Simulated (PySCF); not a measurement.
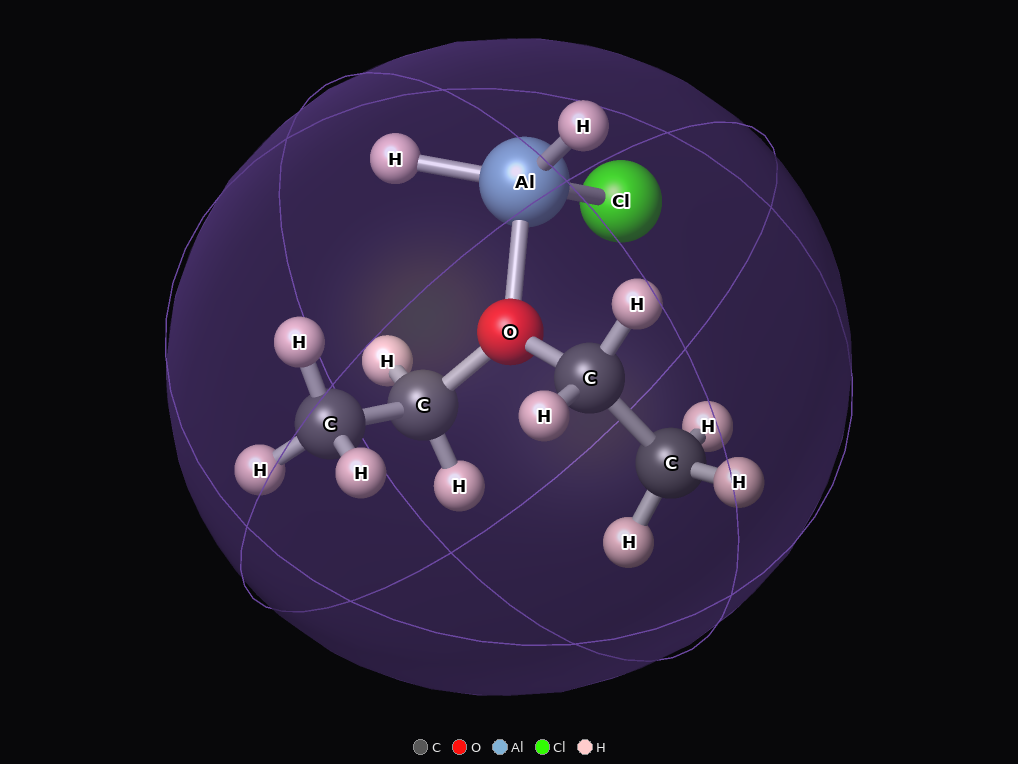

The ellipsoid shows the static dipole polarisability: its half-axes are proportional to the principal values. Computed geometry: GFN2-xTB optimisation. No frequency run is at hand to confirm it as a minimum. Level of theory: CAM-B3LYP/def2-SVPD (PySCF 2.14.0).

Question: Give the principal values, the mean and the anisotropy.

Answer: Principal values 86.7, 94.0, 98.5 bohr³; mean 93.1 bohr³ (13.79 Å³); anisotropy 10.3 bohr³, so the longest axis is 1.14 times the shortest.

The geometry is semi-empirical. Around Al such bond lengths and angles can be off by a tenth of an ångström or more and by several degrees, and values that hang on the shape move with them.

The TDDFT CAM-B3LYP/def2-SVPD run behind this (19 atoms in its input) took 2.2 min (wall time) on one thread of Arm Neoverse V1, with a peak memory of 1.2 GiB. The host was shared with other jobs.
